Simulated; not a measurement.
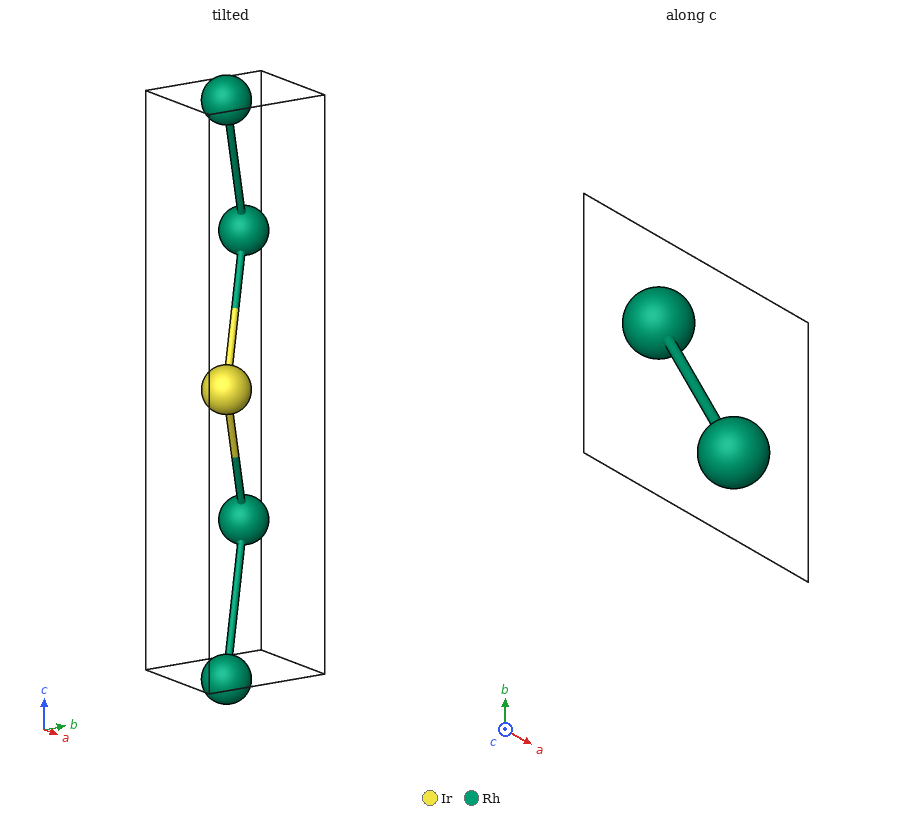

Shown here is a ball-and-stick view of the crystal, taken slightly off an axis and along the c axis. The lines enclose the conventional unit cell; boundary atoms appear with their images. Cell: a = 2.73 Å, b = 2.73 Å, c = 8.81 Å, α = 90.00°, β = 90.00°, γ = 120.00°.

The cell started as a structure type filled with these elements by a generator (whether the compound takes this form wasn't checked). Earlier steps of the study, as a rule a relaxation of our own, may have changed the cell and positions, so they can lie some per cent off the listed ones. An electronic-structure calculation with the program was run on it.

Summary of the structure:

Answer. Its composition is IrRh₃. It takes space group P-6m2 (No. 187) on a primitive hexagonal lattice. One cell contains 1 Ir, 3 Rh, 4 atoms in all. About every Ir there are six Ir and six Rh in an anticuboctahedral arrangement (about 2.7 Å to Ir, 2.7 Å to Rh). Rh takes two kinds of site: 2h with nine Rh and three Ir in an anticuboctahedral arrangement (about 2.7 Å to Rh, 2.7 Å to Ir); 1e with twelve Rh in an anticuboctahedral arrangement at about 2.7 Å. The bonds build a three-dimensional framework.

Setup: DFT PBE, scalar-relativistic, plane waves, PAW; 420 eV cutoff, k-point mesh 18×18×6, Gaussian smearing of 0.1 eV, no spin polarisation.

What is the electronic character?

Answer. A metal: bands cross the Fermi level.

How charged are the atoms, by the Bader scheme?

Answer. Ir -0.07 e; Rh -0.01 to +0.04 e.

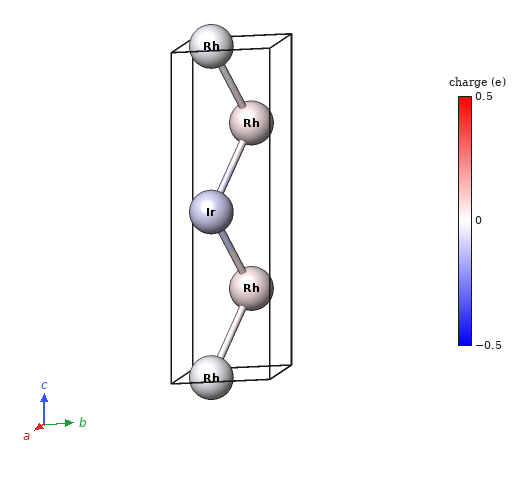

The atoms coloured by those charges. The run's cell of 4 atoms is drawn.

Is this the optimised geometry for these settings?

Answer. Yes. All forces vanish to within 0.01 eV/Å. The pressure is 0.0 GPa, close to zero.
